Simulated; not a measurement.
**doublet NClO+ at 4 levels**

Aim: a comparison of 4 runs (UBHLYP/STO-3G, UBLYP/STO-3G, UCCSD/STO-3G, UCCSD(T)/STO-3G) of doublet NClO+. 

The calculation is run with an electronic-structure code.

51 further runs of the same task are left out: 3 that didn't finish, 48 set aside as unsound or not needed.

## Step 1: The molecule

NClO+ has 3 atoms, charge +1, and is taken as a doublet. SMILES of the parent species: `O=NCl`. The shape is that of a GFN2-xTB optimisation. That shape belongs to the parent species and isn't relaxed for this state.

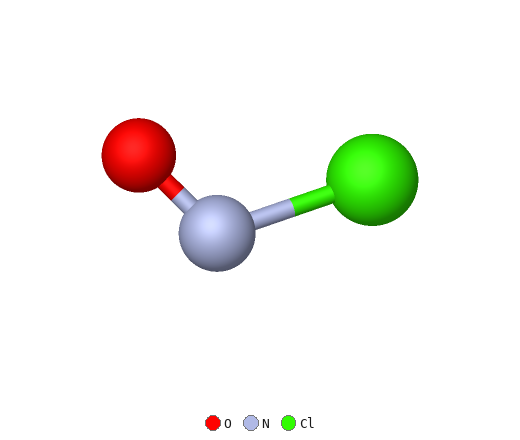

The structure, seen from a chosen angle (oxygen red, nitrogen light blue, chlorine green).

## Step 2: The energy at UBHLYP/STO-3G (run 1)

input.yaml

```yaml
basis:
  gaussian: {orbitals: STO-3G}
crystal:
  periodic: [false, false, false]
  atoms:
    - {symbol: O, position_ang: [0.995450, -0.326040, 0.512650]}
    - {symbol: "N", position_ang: [0.005860, -0.551390, -0.056070]}
    - {symbol: Cl, position_ang: [-1.001310, 0.877440, -0.456580]}
total_charge: 1
magnetization: {spin_polarized: true, initial_magnetization: 1}
hamiltonian: {xc: {name: BHLYP}}
accuracy: high
```

On the command line:

```sh
$ dft run input.yaml --threads 1 --pin off --max-ram 2610MiB --events-out events.jsonl --progress --plain --runs-dir runs
```

Standard output:

```text
Warning: RAYON_NUM_THREADS=1 ignored (pool sized by the plan → 1); use --threads N
Functional definition: BHLYP
  name "BHLYP"
  parameter a = 0.5
  exchange = (1 - a)*b88_x + a*exact_x
  correlation = lyp_c
328 factors; integrals over basis functions are off by at most 3.2e-8 eV
mean field evaluation 1: about -15859.1549 eV, gradient 1.8e1 eV
mean field evaluation 2: about -15857.9526 eV, gradient 2.4e1 eV
mean field evaluation 4: about -15861.4229 eV, gradient 1.9e0 eV
mean field evaluation 8: about -15861.4879 eV, gradient 7.8e-2 eV
mean field evaluation 16: about -15861.4885 eV, gradient 1.0e-3 eV
mean field evaluation 32: about -15860.6789 eV, gradient 4.0e0 eV
mean field -15861.48852918 eV, -582.8989521442 hartree, gradient 3.4e-8 eV, S^2 0.778603; 3 other end points of the search recorded, 0 dependent functions left out
reference -15861.48854272 eV, -582.8989526417 hartree; 16, 15 occupied and 3, 4 virtual orbitals, 328 factors
Total energy: -15861.48854272 eV, -582.8989526417 hartree
```

Wall time 1.8 s (1 thread of Arm Neoverse V1, shared host); peak memory 0.11 GiB.

## Step 3: A single-point energy at UBLYP/STO-3G (run 2)

input.yaml: that of step 2 with these lines changed.

```diff
@@ -10,3 +10,3 @@
 magnetization: {spin_polarized: true, initial_magnetization: 1}
-hamiltonian: {xc: {name: BHLYP}}
+hamiltonian: {xc: {name: BLYP}}
 accuracy: high
```

On the command line:

```sh
$ dft run input.yaml --threads 1 --pin off --max-ram 2610MiB --events-out events.jsonl --progress --plain --runs-dir runs
```

Standard output:

```text
Warning: RAYON_NUM_THREADS=1 ignored (pool sized by the plan → 1); use --threads N
Functional definition: BLYP
  name "BLYP"
  parameter beta = 0.0042
  parameter a = 0.04918
  parameter b = 0.132
  parameter c = 0.2533
  parameter d = 0.349
  exchange = b88_x(beta = beta)
  correlation = lyp_c(a = a, b = b, c = c, d = d)
328 factors; integrals over basis functions are off by at most 3.2e-8 eV
mean field evaluation 1: about -15860.1946 eV, gradient 1.1e1 eV
mean field evaluation 2: about -15812.2049 eV, gradient 7.6e1 eV
mean field evaluation 4: about -15860.5989 eV, gradient 9.0e0 eV
mean field evaluation 8: about -15861.1790 eV, gradient 1.1e-1 eV
mean field evaluation 16: about -15861.1791 eV, gradient 8.8e-6 eV
mean field evaluation 32: about -15861.1791 eV, gradient 4.7e-9 eV
mean field -15861.17909095 eV, -582.8875804991 hartree, gradient 2.5e-8 eV, S^2 0.753783; 6 other end points of the search recorded, 0 dependent functions left out
reference -15861.17911805 eV, -582.8875814950 hartree; 16, 15 occupied and 3, 4 virtual orbitals, 328 factors
Total energy: -15861.17911805 eV, -582.8875814950 hartree
```

It took 3.3 s on 1 thread of Arm Neoverse V1, shared host; peak memory 0.11 GiB.

Run 3 isn't shown in full; the table further down has it.

## Step 4: The energy at UCCSD(T)/STO-3G (run 4)

run.yaml

```yaml
crystal:
  periodic: [false, false, false]
  atoms:
    - {symbol: O, position_ang: [0.995450, -0.326040, 0.512650]}
    - {symbol: N, position_ang: [0.005860, -0.551390, -0.056070]}
    - {symbol: Cl, position_ang: [-1.001310, 0.877440, -0.456580]}
basis:
  gaussian:
    orbitals: STO-3G
total_charge: 1
magnetization:
  spin_polarized: true
  initial_magnetization: 1
correlation:
  method: ccsd_t
  frozen_orbitals: {Cl: 5, "N": 1, O: 1}
accuracy: high
scf:
  omitted_lower_state_checks: [cluster_reference, increment]
```

On the command line:

```sh
$ dft run run.yaml --threads 1 --pin off --max-ram 2610MiB --events-out events.jsonl --progress --plain --runs-dir runs
```

Standard output:

```text
Warning: RAYON_NUM_THREADS=1 ignored (pool sized by the plan → 1); use --threads N
[... 18 lines left out ...]
7 core orbitals not correlated: weight in the atoms' cores, before any rotation towards them, 1.000 or more for the frozen orbitals, at most 0.000 for the correlated occupied ones
[... 37 lines left out ...]
Total energy: -15834.79365201 eV, -581.9179335026 hartree
Checks for a lower state left out: cluster_reference, increment
```

Run time: 0.95 s. Hardware: 1 thread of Arm Neoverse V1, shared host.

## Step 5: The series

```tsv
run	level	frozen core orbitals	energy (Eh)	⟨S²⟩	wall time
1	UBHLYP/STO-3G	–	-582.898953	0.779	1.8 s
2	UBLYP/STO-3G	–	-582.887581	0.754	3.3 s
3	UCCSD/STO-3G	7	-581.913313	1.054	0.91 s
4	UCCSD(T)/STO-3G	7	-581.917934	1.054	0.95 s
```

## Step 6: Outcome

```
                                          quantity          value
                               run 4: total energy  -581.91793 Eh
run 4: correlation energy (7 core orbitals frozen)     -177.3 mEh
                             run 4: (T) correction      -4.62 mEh
          run 4: ⟨S²⟩ of the reference determinant          1.054
                              run 4: T1 diagnostic          0.061
```

In words: Totals of different functionals can't be ranked against each other. In runs 1, 2, 3, 4 the basis is minimal, so the values are rough. Spin contamination of the reference: run 3 ⟨S²⟩ = 1.05, run 4 ⟨S²⟩ = 1.05. All runs together took 7 s, the longest 3.3 s.
